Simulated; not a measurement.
Input file:

```
crystal:
  lattice:
    - [4.1955359922, 0.0, 0.0]
    - [0.0, 5.1610552027, 0.0]
    - [0.0, 0.0, 24.833143426]
  atoms:
    - { symbol: Ra, position: [0.25, 0.5, 0.3020157324] }
    - { symbol: Si, position: [0.75, 0.0, 0.3454875872] }
    - { symbol: Si, position: [0.25, 0.0, 0.4017539046] }
    - { symbol: Ra, position: [0.75, 0.5, 0.4452257594] }
    - { symbol: Ra, position: [0.25, 0.0, 0.5547742406] }
    - { symbol: Si, position: [0.75, 0.5, 0.5982460954] }
    - { symbol: Si, position: [0.25, 0.5, 0.6545124128] }
    - { symbol: Ra, position: [0.75, 0.0, 0.6979842676] }
basis:
  ecutwfc: 600
  ecutrho_ratio: 5
kpoints:
  mp_grid: { grid: [8, 7, 1] }
hamiltonian:
  xc: pbe
scf:
  occupations: { method: gaussian, width: 0.1 }
output:
  forces: true
  eigenvalues: true
  write_density: true
  write_potential: true
  elf: true
  volumetric_format: npy
relax:
  adjacent_minimum: "off"
  f_tol: 0.02
  max_steps: 60
efield:
  axis: 3
  dipole_correction: true
  ramp_width: 0.04
```

Run with:

```sh
dft run input.yaml --threads 2 --pin off --max-ram 5632MiB --backend cpu --events-out ev --progress --plain --runs-dir out
```

The fields are those of the relaxed geometry.

Built by placing these elements on a known structure type.

Computed with DFT PBE, scalar-relativistic, plane waves, PAW.

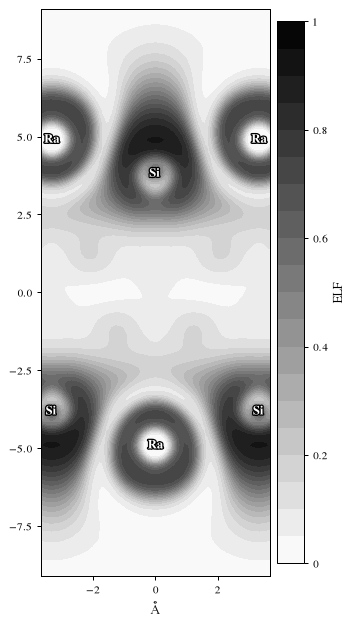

RaSi (slab). ELF on the (110) plane of the calculation cell, a cut from vacuum to vacuum.

Core electrons are frozen (PAW), and the valence fields are smoothed inside the atomic spheres.

### Describe what can be read from this map.

The section cuts through Ra and Si sites. Ra–Si (3.50 Å): the ELF peaks at about 0.80 in the valence shell of Si, 1.0 Å from its nucleus, and drops to about 0.15 between the two atoms. The features right at Ra lie inside the PAW spheres, where the map follows smoothed inner orbitals and isn't to be read closely.

Cost: the PBE relaxation behind this (8 atoms in its input) needed 4 min on 2 threads of Arm Neoverse V1, with a peak memory of 2.1 GiB. The host was shared, so the time is rough. The program was a development build.
